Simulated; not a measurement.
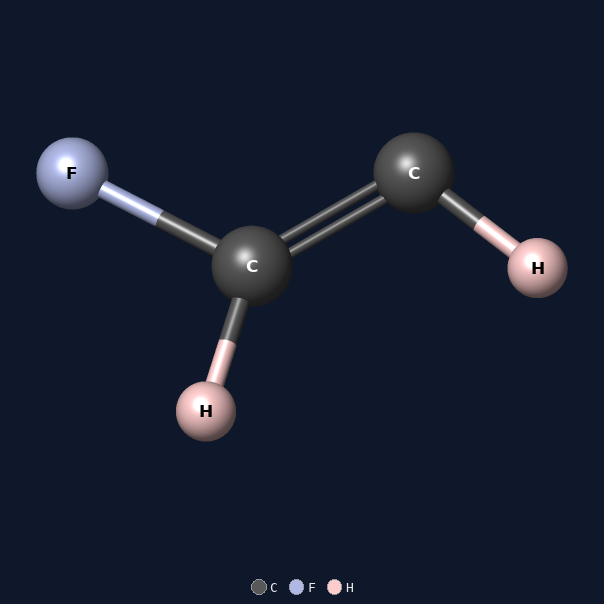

The structure as it stands in the input.

Input file:

```yaml
crystal:
  periodic: [false, false, false]
  atoms:
    - {symbol: C, position_ang: [0.723560, -0.707630, -0.172180]}
    - {symbol: C, position_ang: [-0.124290, 0.284290, -0.040540]}
    - {symbol: F, position_ang: [0.126900, 1.524100, -0.737320]}
    - {symbol: H, position_ang: [0.360820, -1.583080, 0.442800]}
    - {symbol: H, position_ang: [-1.086980, 0.482320, 0.507250]}
basis:
  gaussian: {orbitals: def2-TZVPD}
total_charge: -1
hamiltonian: {xc: pbe0, dispersion: d4}
relax: {f_tol: 0.005, max_steps: 200}
```

Command:

```sh
dft run in.yaml --threads 2 --pin off --events-out ev --progress --plain --max-ram 4352MiB
```

Output (its end):

```
mean field -4818.17491531 eV, -177.0646622614 hartree, gradient 9.3e-6 eV, S^2 0.000000; 1 other end points of the search recorded, 0 dependent functions left out
the calculation of the forces begins
reference -4818.17494642 eV, -177.0646634047 hartree; 12, 12 occupied and 120, 120 virtual orbitals, 647 factors
Total energy: -4818.22808118 eV, -177.0666160710 hartree
Atom 0 at     0.725474    -0.718403    -0.168507 Å, force    -0.000179     0.000279    -0.000249 eV/Å
Atom 1 at    -0.106372     0.289616    -0.054410 Å, force     0.000500    -0.000495     0.000176 eV/Å
Atom 2 at     0.104835     1.529146    -0.725315 Å, force    -0.000155     0.000140     0.000040 eV/Å
Atom 3 at     0.319498    -1.538245     0.450250 Å, force    -0.000153     0.000055     0.000199 eV/Å
Atom 4 at    -1.043424     0.437886     0.497993 Å, force    -0.000012     0.000020    -0.000166 eV/Å
Dipole moment:    -0.615151     0.465421     0.204599 e Å
```

Cost: the PBE0-D4/def2-TZVPD relaxation behind this (5 atoms in its input) took 16 s (wall time) on 2 threads of Arm Neoverse V1. The host was shared with other jobs. The program was a development build.
